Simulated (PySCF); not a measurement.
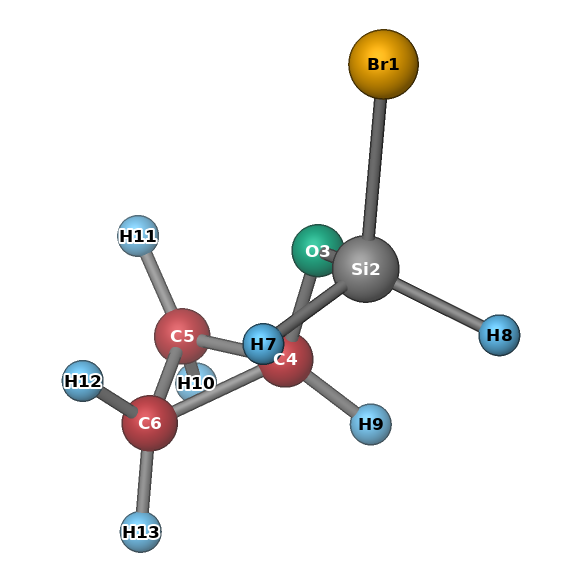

O3 lies behind Si2. The molecule seen a little off the Si2–O3 bond, Si2 in front. Distant atoms are faded towards the background colour. The computed structure is the end point of a PBE0-D3(BJ)/def2-SVP optimisation. No frequency run is at hand to confirm it as a minimum.

Question: What is the torsion angle Br1–Si2–O3–C4? The sign is positive where the front bond must turn clockwise to cover the back bond.

Answer: −174°, antiperiplanar (anti).

Cost: the PBE0-D3(BJ)/def2-SVP geometry optimisation behind this (13 atoms in its input) needed 2.3 min on one thread of Arm Neoverse V1, with a peak memory of 0.53 GiB. The host was shared with other jobs.
